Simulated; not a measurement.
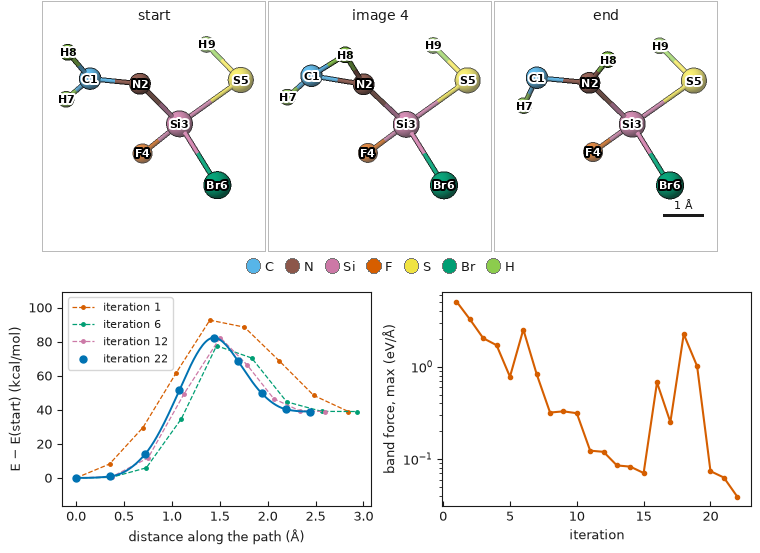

A nudged-elastic-band calculation for CH3BrFNSSi. Images are numbered from 0 (start) to 8 (end). The plot follows the band through its iterations. A ball-and-stick model, seen at a tilt.

The calculation used RKS PBE0-D4/def2-SVP. Run with 7 movable images; climbing image; force threshold 0.05 eV/Å; iteration limit 60; starting path through a guess of the saddle point.

How did the profile develop, and is the result final?

The result is final at these settings. The band converged in 22 iterations. The largest component of the band force went from 5.1 to 0.039 eV/Å. The climbing image converged on the top of the path. Its vibrational analysis gives one imaginary mode (2028i cm⁻¹), as a transition state must have. The first iteration put the highest image at 92.6 kcal/mol. The highest point, image 4, lies 82.3 kcal/mol above the start and 43.3 kcal/mol above the end; the end is at +39.0 kcal/mol relative to the start.

Cost: 6.2 min on 2 threads of Intel(R) Xeon(R) 6975P-C (Granite Rapids) (shared host), peak memory 0.36 GiB.
